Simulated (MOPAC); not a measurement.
**Excited-state calculation of C2H9B2N (part 3 of 3)**

The same run, continued: C2H9B2N; PM7-, closed shell, COSMO solvent methanol (MOPAC 23.2.5). The atoms were displaced at random from an optimised geometry.

Geometry of the input (Å):
```
B  0.0000  0.0000  0.0000
C  1.5533  0.0000  0.0000
B  1.8980  1.6810  0.0000
C  2.1256  2.4484  1.2962
N  1.9261  2.4121  -1.1578
H  -0.5858  0.0204  -1.1107
H  -0.6496  -0.0887  0.9911
H  1.9605  -0.2917  -0.8034
H  1.9270  -0.3193  0.7767
H  3.0126  2.0190  1.9435
H  1.1035  2.3263  2.0174
H  2.3520  3.4704  1.1846
H  1.8793  1.9089  -2.1271
H  2.1280  3.2085  -1.3778
```

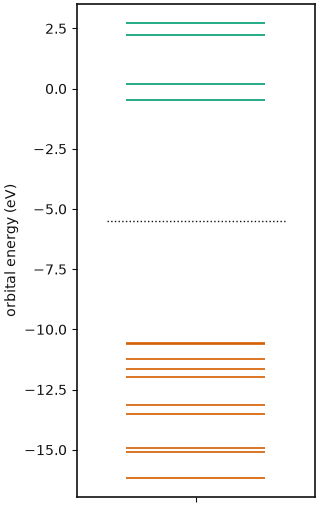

Orbital energies near the frontier; the dotted line parts filled from empty levels, and levels within 0.02 eV of each other stand side by side. Highest filled −10.55 eV, lowest empty −0.49 eV, 10.06 eV apart.

**Results in brief**

```csv
quantity,value
outcome,converged
heat of formation,112.71 kcal/mol
basis functions,29
HOMO,−10.55 eV
LUMO,−0.49 eV
dipole moment,1.87 D
peak memory,0.075 GiB
```

**Notes**

MOPAC's energies along a path are heats of formation.

The MOPAC run behind this (14 atoms in its input) took 0.16 s on one thread of Arm Neoverse N1. The command was `mopac run.mop`. The host was shared, so the time is rough.
